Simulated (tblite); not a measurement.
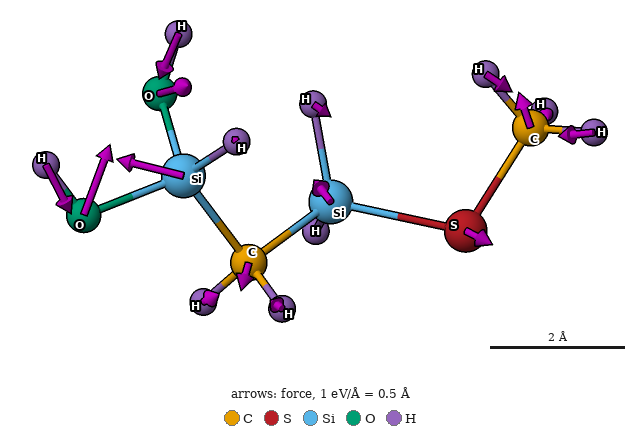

Starting geometry of C₂H₁₀O₂SSi₂ with the computed forces as purple arrows. A ball-and-stick model, seen at a tilt.

These are results of GFN2-xTB geometry optimisation, gas phase in tblite 0.8.0, not measurements. 

> What follows when this structure is relaxed?

It isn't relaxed: the largest force vector, on an O atom, is 2.60 eV/Å. The final displacements have little in common with the starting forces (cosine between the two patterns 0.21). The atom that moves furthest after the best rigid fit is an H atom (2.47 Å). Largest moves by element: H 2.47 Å, O 2.01 Å, S 1.47 Å, C 0.62 Å, Si 0.30 Å. Near-neighbour distances that change, for instance: O–Si 1.737 → 1.627 Å, O–Si 1.706 → 1.623 Å, S–Si 2.117 → 2.161 Å, H–O 0.996 → 0.955 Å. Among the angles between lasting bonds that change: Si–O–H 109.8° → 120.0°, C–S–Si 108.9° → 99.7°, Si–O–H 110.0° → 118.7°. Among other motions, groups turn about O–Si by about 90°, C–Si by about 70°, C–Si by about 50°. The energy falls by 86.1 kJ/mol in 285 geometry steps. The run took 11 s on 1 thread of Intel(R) Xeon(R) Processor @ 2.50GHz, on a shared host.
